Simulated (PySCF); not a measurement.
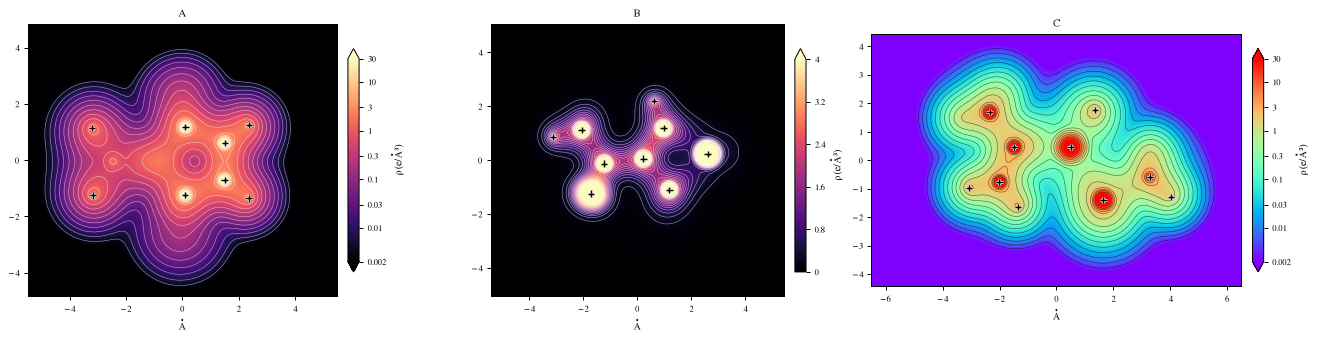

The electron density of 3 systems, each on a plane through atoms (crosses mark nuclei in the plane).

The calculation used PBE0/pcSseg-1, SCF density, gas phase, non-relativistic in PySCF 2.14.0.

System 1: C₅H₁₂OSi₃ (SMILES CC(=O)C1=C[SiH2]C1([SiH3])[SiH3]), the plane of atoms Si6, C5 and H13. Geometry: GFN2-xTB.

```tsv
atom	x (Å)	y (Å)	z (Å)
C	2.8938	0.7194	0.2442
C	1.4193	0.7285	0.5677
O	0.9546	1.3988	1.4679
C	0.5604	-0.1189	-0.2629
C	0.8593	-0.9316	-1.2978
Si	-0.9331	-1.4617	-1.5517
C	-0.9262	-0.2139	-0.0599
Si	-1.3575	-0.9246	1.6519
Si	-1.7818	1.4623	-0.3425
H	3.0449	1.0478	-0.7821
H	3.4269	1.3808	0.9221
H	3.2830	-0.2921	0.3395
H	1.8304	-1.1180	-1.7273
H	-1.2341	-2.8598	-1.2535
H	-1.5621	-1.0164	-2.7929
H	-1.1975	0.0370	2.7352
H	-2.7501	-1.3833	1.6000
H	-0.4886	-2.0853	1.8962
H	-1.2243	2.0592	-1.5653
H	-3.2088	1.1975	-0.5579
H	-1.6173	2.3913	0.7685
```

System 2: C₅H₁₁AlS, the plane of atoms C1, C2 and Al4. Geometry: GFN2-xTB.

```json
{"atom": "C", "x (Å)": "2.2331", "y (Å)": "1.2806", "z (Å)": "0.8611"}
{"atom": "C", "x (Å)": "2.0673", "y (Å)": "0.0745", "z (Å)": "0.3109"}
{"atom": "C", "x (Å)": "3.2350", "y (Å)": "-0.7816", "z (Å)": "-0.0957"}
{"atom": "Al", "x (Å)": "0.1612", "y (Å)": "-0.4164", "z (Å)": "0.0867"}
{"atom": "S", "x (Å)": "-1.4569", "y (Å)": "0.9024", "z (Å)": "0.7958"}
{"atom": "C", "x (Å)": "-2.8095", "y (Å)": "-0.0877", "z (Å)": "0.0274"}
{"atom": "C", "x (Å)": "-2.9693", "y (Å)": "0.2398", "z (Å)": "-1.4436"}
{"atom": "H", "x (Å)": "3.1999", "y (Å)": "1.7314", "z (Å)": "1.0482"}
{"atom": "H", "x (Å)": "1.3717", "y (Å)": "1.8718", "z (Å)": "1.1570"}
{"atom": "H", "x (Å)": "3.0365", "y (Å)": "-1.2667", "z (Å)": "-1.0513"}
{"atom": "H", "x (Å)": "3.3865", "y (Å)": "-1.5694", "z (Å)": "0.6430"}
{"atom": "H", "x (Å)": "4.1526", "y (Å)": "-0.1987", "z (Å)": "-0.1730"}
{"atom": "H", "x (Å)": "-0.3141", "y (Å)": "-1.7411", "z (Å)": "-0.5626"}
{"atom": "H", "x (Å)": "-3.7068", "y (Å)": "0.1609", "z (Å)": "0.5917"}
{"atom": "H", "x (Å)": "-2.5839", "y (Å)": "-1.1510", "z (Å)": "0.1628"}
{"atom": "H", "x (Å)": "-3.8076", "y (Å)": "-0.3148", "z (Å)": "-1.8623"}
{"atom": "H", "x (Å)": "-2.0591", "y (Å)": "-0.0318", "z (Å)": "-1.9856"}
{"atom": "H", "x (Å)": "-3.1454", "y (Å)": "1.3040", "z (Å)": "-1.5811"}
```

System 3: C₅H₉ClOSi, the plane of atoms C2, C3 and C4. Geometry: GFN2-xTB.

```xyz
17

O     0.1783    2.2156   -0.8222
C    -0.1617    0.8549   -0.8263
C    -1.6414    0.5738   -0.7415
C    -1.9108   -0.4135    0.0956
C    -0.6677   -0.9578    0.7217
Cl   -0.8573   -1.1417    2.4973
C     0.4227    0.0583    0.3664
Si    2.1383   -0.7048    0.0478
H    -0.1795    2.6234   -0.0243
H     0.2266    0.4829   -1.7832
H    -2.3478    1.1337   -1.3286
H    -2.8787   -0.8207    0.3287
H    -0.4468   -1.9647    0.3562
H     0.4946    0.7656    1.1999
H     3.0753    0.3647   -0.2811
H     2.5563   -1.4169    1.2543
H     1.9927   -1.6408   -1.0706
```

> Which map belongs to which system?

Panel A is system 3, C₅H₉ClOSi: the plane holds C and H. C–C (1.32 Å): the density is about 2.3 e/Å³ at the midpoint. Panel B is system 1, C₅H₁₂OSi₃: the plane holds C, O, Si and H. C–O (1.21 Å): ρ is about 3.3 e/Å³ halfway. Panel C is system 2, C₅H₁₁AlS: the plane holds C, Al, S and H. C–C (1.34 Å): ρ is about 2.3 e/Å³ halfway.

Cost: 3 timed runs behind this (PBE0/pcSseg-1 NMR shielding; inputs of 17 to 21 atoms) took 63 s to 1.9 min of wall time each, on one thread of Arm Neoverse N1. The hosts were shared, so the times are rough.
